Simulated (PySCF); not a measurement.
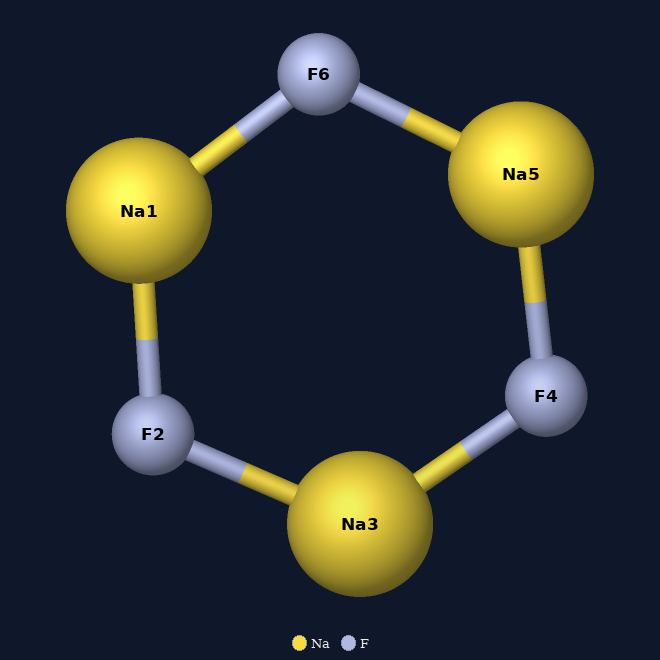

Computed geometry: PBE0-D3(BJ)/def2-SVP optimisation. No frequency run is at hand to confirm it as a minimum. Method: B3LYP/pcJ-1 indirect spin-spin coupling, non-relativistic, gas phase (PySCF 2.14.0). Isotopes: 19F.

Give the spin–spin coupling constants of these pairs, with the number of bonds between them: F2/F6, F2/F4, F4/F6.

| pair | bonds apart | J (Hz) |
| --- | --- | --- |
| F2, F6 | 2 | −14.5 |
| F2, F4 | 2 | −14.8 |
| F4, F6 | 2 | −14.7 |

Density functionals are unreliable for couplings to fluorine, so those rows may be far off.

The B3LYP/pcJ-1 indirect spin-spin coupling run behind this (6 atoms in its input) took 9 s of wall time on one thread (processor not recorded).
